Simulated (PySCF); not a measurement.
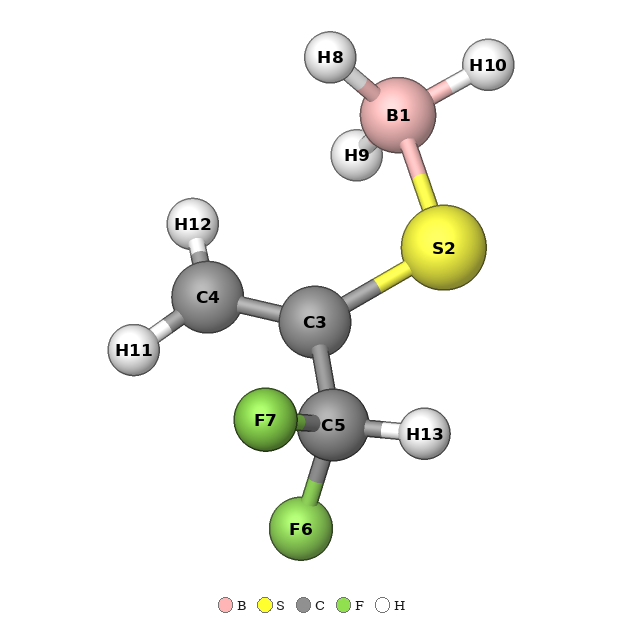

State: charge −1, singlet. The geometry was computed by an optimisation with GFN2-xTB. No frequency run is at hand to confirm it as a minimum. Properties computed with B3LYP/pcJ-1 indirect spin-spin coupling, non-relativistic, gas phase (PySCF 2.14.0). Isotopes: 11B, 13C, 19F, 1H, 33S.

Give the spin–spin coupling constants of these pairs, with the number of bonds between them: B1/H8, B1/H9, B1/S2, B1/H10, C5/F7, B1/C3, C3/F6, B1/C4, S2/F6, C4/F6, C4/F7.

```csv
pair,bonds apart,J (Hz)
"B1, H8",1,107.5
"B1, H9",1,107.3
"B1, S2",1,−5.2
"B1, H10",1,102.3
"C5, F7",1,−296.5
"B1, C3",2,−0.9
"C3, F6",2,17.4
"B1, C4",3,3.8
"S2, F6",3,1.4
"C4, F6",3,2.6
"C4, F7",3,2.8
```

Density functionals are unreliable for couplings to fluorine, so those rows may be far off.

The geometry is semi-empirical. Around B such bond lengths and angles can be off by a tenth of an ångström or more and by several degrees, and values that hang on the shape move with them.

The B3LYP/pcJ-1 indirect spin-spin coupling run behind this (13 atoms in its input) took 1.8 min of wall time on one thread of AMD EPYC, with a peak memory of 0.98 GiB. The host was shared with other jobs.
